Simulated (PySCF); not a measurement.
## Electronic structure of C$_{7}$H$_{6}$O$_{5}$SeW (W(SeMe2)(CO)5) in real space

```xyz
20

W     0.6314   -0.0457   -1.1194
Se    0.4010    0.0129    1.5521
C    -0.8888   -1.3816    1.9619
C    -0.7738    1.5205    1.9052
H    -1.7737   -1.2721    1.3215
H    -1.1636   -1.3235    3.0236
H    -0.4003   -2.3423    1.7554
H    -1.6659    1.4543    1.2697
H    -1.0471    1.5279    2.9686
H    -0.2107    2.4298    1.6591
C     0.7990   -0.0926   -3.1137
O     0.8843   -0.1207   -4.2604
C     2.6885   -0.1080   -0.9418
O     3.8302   -0.1382   -0.8635
C    -1.4126    0.0206   -1.2541
O    -2.5596    0.0574   -1.2971
C     0.6981    2.0112   -1.1581
O     0.7278    3.1573   -1.1775
C     0.5684   -2.1036   -1.0784
O     0.5299   -3.2493   -1.0535
```

Geometry: PBE0-D3(BJ)/def2-SVP; core potentials replace the inner electrons of W.

Computed with CAM-B3LYP/def2-SVPD, SCF density, gas phase, scalar-relativistic core potentials on the heavy atoms in PySCF.

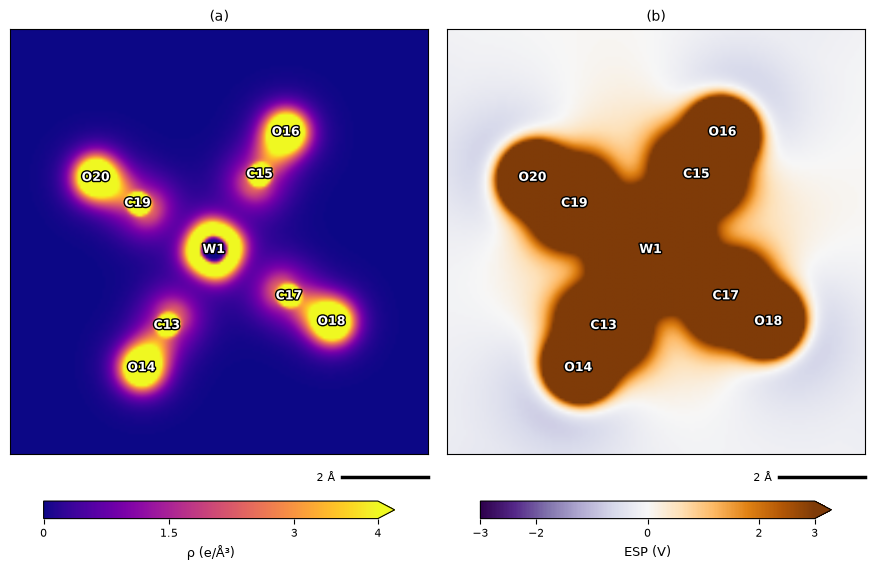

Figure 1. (a) electron density; (b) molecular electrostatic potential on the plane of atoms C15, W1 and C19.

Read the bonding off the picture.

Answer. Atoms in the plane: W, C and O.
C–O (1.14 Å): the density is about 3.9 e/Å³ at the midpoint.
C–W (2.05 Å): the density is about 0.74 e/Å³ at the midpoint.
In this plane, outside the dense part of the molecule, the potential is most negative (−0.7 V) near O14.

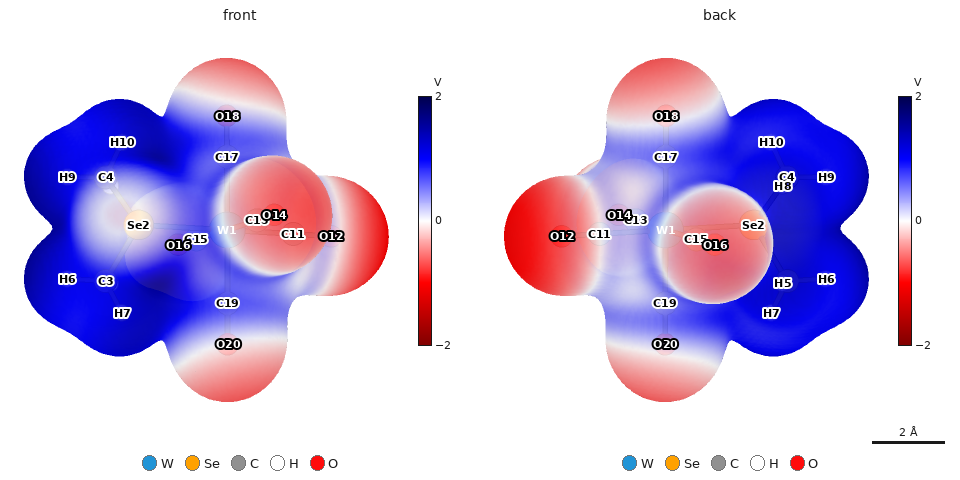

Figure 2. The electrostatic potential painted on the density surface at 0.002 e/bohr³, seen from the front and from behind; the colour scale runs from red (negative) to blue (positive).

Describe the electrostatic potential map.

Answer. The most negative region (about −1.1 V, or −25 kcal/mol for a unit charge) lies over O12, the most positive (about +1.5 V, or +35 kcal/mol for a unit charge) over the H and Se atoms. O12 is a likely acceptor of a hydrogen bond.

Cost: the TDDFT CAM-B3LYP/def2-SVPD run behind this (20 atoms in its input) took 3.7 min of wall time on 2 threads of Intel Xeon Platinum 8488C, with a peak memory of 3.7 GiB. The host was shared with other jobs, which can slow a run.
